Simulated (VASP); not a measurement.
**Optical-spectrum calculation, with input and output: Cr$_{2}$HN (part 1 of 4)**

System: Cr$_{2}$HN (4 atoms in the cell).
Method: Kohn-Sham DFT of a periodic cell, PBE, DFT+U, VASP PAW PBE potentials, materialsproject, spin-polarised (VASP 6.6.1).

The structure was built on a prototype by a generator; it need not be a known phase. The run did not end well. It belongs to a series of runs on one base structure; here: atoms moved at random by about 0.02 A.

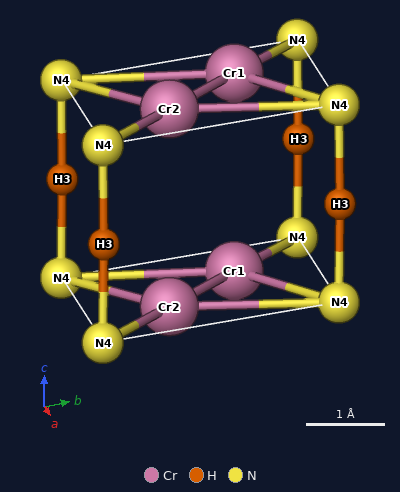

Figure 1. The structure (ball-and-stick view of the cell of the calculation, seen at an oblique angle; atoms are numbered from 1 in the order of the input). Near neighbours in the crystal (not all of them lie inside the picture): Cr has 3 Cr at 2.22 to 2.23 Å and 3 N at 2.20 to 2.25 Å; H has 2 N at 1.30 to 1.31 Å; N has 6 Cr at 2.20 to 2.25 Å and 2 H at 1.30 to 1.31 Å.

## Outcome

| quantity | value |
| --- | --- |
| outcome | not converged |
| space group (tolerance 0.01 Å) | P1 (1) |
| electrons treated | 30 |
| free energy | −18.4462 eV |
| Fermi energy of the self-consistent step | 8.655 eV |
| gap on the k-point mesh | none (metallic) |
| net moment of the cell (fixed by the input) | 2.00 μB |
| pressure | 50.40 GPa |
| largest force (length of the vector) | 0.270 eV/Å |
| hardware | 1 thread of Intel Xeon (Sapphire Rapids), 360 GiB of memory available, shared host |
| wall time | 51 min |
| peak memory | 0.65 GiB |

## Diagnosis

The run did not converge. Its last values are not results.

## INCAR
```
ALGO = Fast
CSHIFT = 0.1
EDIFF = 1E-7
ENCUT = 520
GGA = PE
ISIF = 2
ISMEAR = 0
ISPIN = 2
LASPH = True
LCHARG = False
LDAU = True
LDAUJ = 0 0 0
LDAUL = 2 -1 -1
LDAUPRINT = 1
LDAUTYPE = 2
LDAUU = 5.3 0 0
LMAXMIX = 4
LOPTICS = True
LORBIT = 11
LREAL = False
LWAVE = False
MAGMOM = 3 -3 0 0
NBANDS = 39
NEDOS = 1000
NELM = 120
NUPDOWN = 2
PREC = Accurate
SIGMA = 0.05
```

## KPOINTS
```
k-points
0
Gamma
  6 6 7
```

## POSCAR
```
Cr2HN
1.0
    3.8539500000      0.0000000000      0.0000000000
   -1.9269700000      3.3376200000      0.0000000000
    0.0000000000      0.0000000000      2.6056200000
Cr H N
2 1 1
Direct
    0.3358980000      0.6708080000      0.0070580000
    0.6679570000      0.3376610000      0.0027870000
   -0.0003160000      0.0018370000      0.4959260000
    0.0001870000     -0.0031760000     -0.0016090000
```

Launch command:
```bash
cat potpaw_PBE.64/Cr_pv/POTCAR potpaw_PBE.64/H/POTCAR potpaw_PBE.64/N/POTCAR > POTCAR
mpirun -np 1 vasp_std > vasp.out
```

## OSZICAR
```
N       E                     dE             d eps       ncg     rms          rms(c)
DAV:   1     0.345395204653E+03    0.34540E+03   -0.14132E+04 20080   0.904E+02
DAV:   2     0.138460141295E+01   -0.34401E+03   -0.31714E+03 20282   0.311E+02
DAV:   3    -0.183240698585E+02   -0.19709E+02   -0.19079E+02 24109   0.807E+01
DAV:   4    -0.185014584619E+02   -0.17739E+00   -0.17700E+00 22287   0.782E+00
DAV:   5    -0.185023935036E+02   -0.93504E-03   -0.93503E-03 22215   0.564E-01    0.199E+01
RMM:   6    -0.203270628345E+02   -0.18247E+01   -0.52683E+00 24378   0.130E+01    0.202E+01
RMM:   7    -0.183367200386E+02    0.19903E+01   -0.12617E+00 23380   0.605E+00    0.109E+01
RMM:   8    -0.182250542613E+02    0.11167E+00   -0.13571E-01 24396   0.215E+00    0.530E+00
RMM:   9    -0.184101116540E+02   -0.18506E+00   -0.20227E-01 25076   0.260E+00    0.294E+00
RMM:  10    -0.184304732935E+02   -0.20362E-01   -0.60543E-02 24146   0.151E+00    0.146E+00
[... 100 further cycles ...]
RMM: 111    -0.184443528258E+02    0.14433E-02   -0.39489E-04 39560   0.945E-02    0.192E-01
RMM: 112    -0.184443737351E+02   -0.20909E-04   -0.18337E-06 31155   0.794E-03    0.191E-01
RMM: 113    -0.184443711293E+02    0.26057E-05   -0.54980E-08 19530   0.172E-03    0.191E-01
RMM: 114    -0.184443427347E+02    0.28395E-04   -0.11563E-07 20132   0.168E-03    0.192E-01
RMM: 115    -0.184446753264E+02   -0.33259E-03   -0.16762E-05 36029   0.183E-02    0.178E-01
RMM: 116    -0.184460738181E+02   -0.13985E-02   -0.58609E-04 39740   0.109E-01    0.122E-01
RMM: 117    -0.184461764822E+02   -0.10266E-03   -0.17239E-05 37408   0.210E-02    0.117E-01
RMM: 118    -0.184461839078E+02   -0.74256E-05   -0.26659E-05 38226   0.246E-02    0.114E-01
RMM: 119    -0.184461781075E+02    0.58003E-05   -0.18435E-06 29889   0.685E-03    0.114E-01
RMM: 120    -0.184461897718E+02   -0.11664E-04   -0.21503E-06 30504   0.717E-03
   1 F= -.18446190E+02 E0= -.18444738E+02  d E =-.290359E-02  mag=     2.0000
 imaginary and real dielectric function
```

## Parts of OUTCAR
```
EDIFF = 1E-7
   ENCUT = 520
   GGA = PE
   ISIF = 2
   ISMEAR = 0
   ISPIN = 2
   LASPH = True
   LORBIT = 11
   LREAL = False
   NELM = 120
   NUPDOWN = 2
   PREC = Accurate

 ion  position               nearest neighbor table
   1  0.336  0.671  0.007-   4 2.21   4 2.22   2 2.22   2 2.23   2 2.23   4 2.25
   2  0.668  0.338  0.003-   4 2.20   1 2.22   1 2.23   4 2.23   1 2.23   4 2.25
   3  1.000  0.002  0.496-   4 1.30   4 1.31
   4  0.000  0.997  0.998-   3 1.30   3 1.31   2 2.20   1 2.21   1 2.22   2 2.23   2 2.25   1 2.25

  LATTYP: Found a hexagonal cell.
 ALAT       =     3.8539500000
 C/A-ratio  =     0.6760907640

  Lattice vectors:

 A1 = (   3.8539500000,   0.0000000000,   0.0000000000)
 A2 = (  -1.9269700000,   3.3376200000,   0.0000000000)
 A3 = (   0.0000000000,   0.0000000000,   2.6056200000)

Analysis of symmetry for initial positions (statically):
=====================================================================
 Subroutine PRICEL returns:
 Original cell was already a primitive cell.

 Routine SETGRP: Setting up the symmetry group for a
 hexagonal supercell.

 Subroutine GETGRP returns: Found  1 space group operations
 (whereof  1 operations were pure point group operations)
 out of a pool of 24 trial point group operations.

The static configuration has the point symmetry C_1 .

Analysis of symmetry for dynamics (positions and initial velocities):
=====================================================================
 Subroutine PRICEL returns:
 Original cell was already a primitive cell.

 Routine SETGRP: Setting up the symmetry group for a
 hexagonal supercell.

 Subroutine GETGRP returns: Found  1 space group operations
 (whereof  1 operations were pure point group operations)
 out of a pool of 24 trial point group operations.

The dynamic configuration has the point symmetry C_1 .

Analysis of structural, dynamic, and magnetic symmetry:
=====================================================================
 Subroutine PRICEL returns:
 Original cell was already a primitive cell.

 Routine SETGRP: Setting up the symmetry group for a
 hexagonal supercell.

 Subroutine GETGRP returns: Found  1 space group operations
 (whereof  1 operations were pure point group operations)
 out of a pool of 24 trial point group operations.

The overall configuration has the point symmetry C_1 .

 Subroutine INISYM returns: Found  1 space group operations
 (whereof  1 operations are pure point group operations),
 and found     1 'primitive' translations

----------------------------------------------------------------------------------------

                                     Primitive cell

  volume of cell :      33.5161

  direct lattice vectors                    reciprocal lattice vectors
     3.853950000  0.000000000  0.000000000     0.259474046  0.149806959  0.000000000
    -1.926970000  3.337620000  0.000000000     0.000000000  0.299614696  0.000000000
     0.000000000  0.000000000  2.605620000     0.000000000  0.000000000  0.383785817

  length of vectors
     3.853950000  3.853948708  2.605620000     0.299614595  0.299614696  0.383785817

  position of ions in fractional coordinates (direct lattice)
     0.335898000  0.670808000  0.007058000
     0.667957000  0.337661000  0.002787000
     0.999684000  0.001837000  0.495926000
     0.000187000  0.996824000  0.998391000

  ion indices of the primitive-cell ions
   primitive index   ion index
                 1           1
                 2           2
                 3           3
                 4           4

----------------------------------------------------------------------------------------

 KPOINTS: k-points

Automatic generation of k-mesh.
 Grid dimensions read from file:
 generate k-points for:    6    6    7

 Generating k-lattice:

  Cartesian coordinates                     Fractional coordinates (reciprocal lattice)
     0.043245674  0.024967827  0.000000000     0.166666667  0.000000000  0.000000000
     0.000000000  0.049935783  0.000000000     0.000000000  0.166666667  0.000000000
     0.000000000  0.000000000  0.054826545     0.000000000  0.000000000  0.142857143

  Length of vectors
     0.049935766  0.049935783  0.054826545

  Shift w.r.t. Gamma in fractional coordinates (k-lattice)
     0.000000000  0.000000000  0.000000000

 Subroutine IBZKPT returns following result:
 ===========================================

 Found    128 irreducible k-points:

 Following reciprocal coordinates:
            Coordinates               Weight
  0.000000  0.000000  0.000000      1.000000
  0.166667 -0.000000  0.000000      2.000000
  0.000000  0.166667  0.000000      2.000000
 -0.166667  0.166667  0.000000      2.000000
  0.333333 -0.000000  0.000000      2.000000
  0.000000  0.333333  0.000000      2.000000
 -0.333333  0.333333  0.000000      2.000000
  0.500000  0.000000  0.000000      1.000000
  0.000000  0.500000  0.000000      1.000000
  0.500000  0.500000  0.000000      1.000000
  0.166667  0.166667  0.000000      2.000000
 -0.166667  0.333333  0.000000      2.000000
 -0.333333  0.166667  0.000000      2.000000
  0.333333  0.166667  0.000000      2.000000
 -0.166667  0.500000  0.000000      2.000000
  0.500000  0.333333  0.000000      2.000000
 -0.333333  0.500000  0.000000      2.000000
  0.166667  0.333333  0.000000      2.000000
  0.500000 -0.166667  0.000000      2.000000
  0.333333  0.333333  0.000000      2.000000
  0.000000  0.000000  0.142857      2.000000
  0.166667 -0.000000  0.142857      2.000000
  0.000000  0.166667  0.142857      2.000000
 -0.166667  0.166667  0.142857      2.000000
 [... further k-points ...]
   k-points           NKPTS =    128   k-points in BZ     NKDIM =    128   number of bands    NBANDS=     39
   number of dos      NEDOS =   1000   number of ions     NIONS =      4
   total plane-waves  NPLWV =  18000
   dimension x,y,z NGX =    30 NGY =   30 NGZ =   20
   dimension x,y,z NGXF=    60 NGYF=   60 NGZF=   40
   ions per type =               2   1   1
   NGX,Y,Z   is equivalent  to a cutoff of  12.94, 12.94, 12.76 a.u.
   NGXF,Y,Z  is equivalent  to a cutoff of  25.88, 25.88, 25.52 a.u.
 SYSTEM =  unknown system
   PREC   = accura    normal or accurate (medium, high low for compatibility)
   ISTART =      0    job   : 0-new  1-cont  2-samecut
   ICHARG =      2    charge: 1-file 2-atom 10-const
   ISPIN  =      2    spin polarized calculation?
   LNONCOLLINEAR =      F non collinear calculations
   LSORBIT =      F    spin-orbit coupling
   LASPH  =      T    aspherical Exc in radial PAW
   ENCUT  =  520.0 eV  38.22 Ry    6.18 a.u.   7.17  7.17  4.84*2*pi/ulx,y,z
   NELM   =    120;   NELMIN=  2; NELMDL= -5     # of ELM steps
   EDIFF  = 0.1E-06   stopping-criterion for ELM
   LREAL  =      F    real-space projection
   EDIFFG = 0.1E-05   stopping-criterion for IOM
   NSW    =      0    number of steps for IOM
   IBRION =     -1    ionic relax: 0-MD 1-quasi-New 2-CG
   NFREE  =      0    steps in history (QN), initial steepest desc. (CG)
   ISIF   =      2    stress and relaxation
   ISYM   =      2    0-nonsym 1-usesym 2-fastsym
   POTIM  = 0.5000    time-step for ionic-motion
   TEBEG  =    0.0;   TEEND  =   0.0 temperature during run
   PSTRESS=    0.0 pullay stress
   NELECT =      30.0000    total number of electrons
   NUPDOWN=       2.0000    fix difference up-down
   EMIN   =  10.00;   EMAX   =-10.00  energy-range for DOS
   EFERMI =   0.00;   METHOD = LEGACY
   ISMEAR =     0;   SIGMA  =   0.05  broadening in eV -4-tet -1-fermi 0-gaus
   EFERMI_NEDOS =   21; number of points for ismear=-14 and -15
   IALGO  =     68    algorithm
   IMIX   =      4    mixing-type and parameters
     AMIX     =   0.40;   BMIX     =  1.00
     AMIX_MAG =   1.60;   BMIX_MAG =  1.00
  volume/ion in A,a.u.               =       8.38        56.54
  Fermi-wavevector in a.u.,A,eV,Ry     =   1.577722  2.981463 33.867727  2.489208
  Thomas-Fermi vector in A             =   2.678361
   LORBIT       =     11    0 simple, 1 ext, 2 COOP (PROOUT), +10 PAW based schemes
 LDA+U is selected, type is set to LDAUTYPE =  2
   angular momentum for each species LDAUL =     2   -1   -1
   U (eV)           for each species LDAUU =   5.3  0.0  0.0
   J (eV)           for each species LDAUJ =   0.0  0.0  0.0
   GGA     = PE    functional components
   LHFCALC =     F    Hartree Fock is set to
   AEXX    =    0.0000 exact exchange contribution
   IVDW    =     0    specifies the selected vdW correction
   LEPSILON=     F    determine dielectric tensor
   LRPA    =     F    only Hartree local field effects (RPA)
 spin polarized calculation
 RMM-DIIS sequential band-by-band and
 Gauss-broadening in eV      SIGMA  =   0.05
  energy-cutoff  :      520.00
  volume of cell :       33.52
 maximum number of plane-waves:       915
 NGX is ok and might be reduce to    30
   NGX = 15   NGY = 15   NGZ =  9

atom =   1  type =  1  l = 2

 onsite density matrix

spin component  1

  0.8549 -0.0000 -0.0002  0.0007  0.0010
 -0.0000  0.8580 -0.0001  0.0001  0.0007
 -0.0002 -0.0001  0.8634  0.0000  0.0012
  0.0007  0.0001  0.0000  0.8603 -0.0000
  0.0010  0.0007  0.0012 -0.0000  0.8574

spin component  2

  0.0779 -0.0000 -0.0002 -0.0002  0.0004
 -0.0000  0.0315  0.0000 -0.0003 -0.0002
 -0.0002  0.0000  0.0364 -0.0000 -0.0005
 -0.0002 -0.0003 -0.0000  0.0315  0.0000
  0.0004 -0.0002 -0.0005  0.0000  0.0770

 occupancies and eigenvectors

  o =  0.0312  v =  0.0000  0.0000  0.0000  0.0000  0.0000 -0.0027 -0.7501  0.0011 -0.6613 -0.0026      0.0000  0.0000  0.0000  0.0000  0.0000  0.0000  0.0000  0.0000  0.0000  0.0000
  o =  0.0318  v =  0.0000  0.0000  0.0000  0.0000  0.0000  0.0031 -0.6613  0.0026  0.7501 -0.0024      0.0000  0.0000  0.0000  0.0000  0.0000  0.0000  0.0000  0.0000  0.0000  0.0000
  o =  0.0364  v =  0.0000  0.0000  0.0000  0.0000  0.0000 -0.0054 -0.0025 -0.9999  0.0012 -0.0120      0.0000  0.0000  0.0000  0.0000  0.0000  0.0000  0.0000  0.0000  0.0000  0.0000
  o =  0.0768  v =  0.0000  0.0000  0.0000  0.0000  0.0000  0.3647  0.0034  0.0092 -0.0016 -0.9311      0.0000  0.0000  0.0000  0.0000  0.0000  0.0000  0.0000  0.0000  0.0000  0.0000
  o =  0.0781  v =  0.0000  0.0000  0.0000  0.0000  0.0000 -0.9311  0.0013  0.0094  0.0038 -0.3646      0.0000  0.0000  0.0000  0.0000  0.0000  0.0000  0.0000  0.0000  0.0000  0.0000
  o =  0.8544  v =  0.9195  0.0791  0.0678 -0.1190 -0.3599  0.0000  0.0000  0.0000  0.0000  0.0000      0.0000  0.0000  0.0000  0.0000  0.0000  0.0000  0.0000  0.0000  0.0000  0.0000
  o =  0.8571  v =  0.3402 -0.5686 -0.1362 -0.0494  0.7348  0.0000  0.0000  0.0000  0.0000  0.0000      0.0000  0.0000  0.0000  0.0000  0.0000  0.0000  0.0000  0.0000  0.0000  0.0000
  o =  0.8585  v = -0.1342 -0.8149  0.1136  0.1179 -0.5395  0.0000  0.0000  0.0000  0.0000  0.0000      0.0000  0.0000  0.0000  0.0000  0.0000  0.0000  0.0000  0.0000  0.0000  0.0000
  o =  0.8604  v = -0.1443 -0.0785  0.0182 -0.9846 -0.0568  0.0000  0.0000  0.0000  0.0000  0.0000      0.0000  0.0000  0.0000  0.0000  0.0000  0.0000  0.0000  0.0000  0.0000  0.0000
  o =  0.8637  v =  0.0019  0.0114  0.9816  0.0060  0.1903  0.0000  0.0000  0.0000  0.0000  0.0000      0.0000  0.0000  0.0000  0.0000  0.0000  0.0000  0.0000  0.0000  0.0000  0.0000

atom =   2  type =  1  l = 2

 onsite density matrix

spin component  1

  0.1941 -0.0000  0.0063  0.0017  0.0006
 -0.0000  0.0748 -0.0000 -0.0009  0.0017
  0.0063 -0.0000  0.2624  0.0001  0.0006
  0.0017 -0.0009  0.0001  0.0759  0.0000
  0.0006  0.0017  0.0006  0.0000  0.1999

spin component  2

  0.7043  0.0000 -0.0300 -0.0009  0.0004
  0.0000  0.8592  0.0003 -0.0019 -0.0011
 -0.0300  0.0003  0.5493 -0.0003  0.0207
 -0.0009 -0.0019 -0.0003  0.8639 -0.0000
  0.0004 -0.0011  0.0207 -0.0000  0.6909

 occupancies and eigenvectors
```
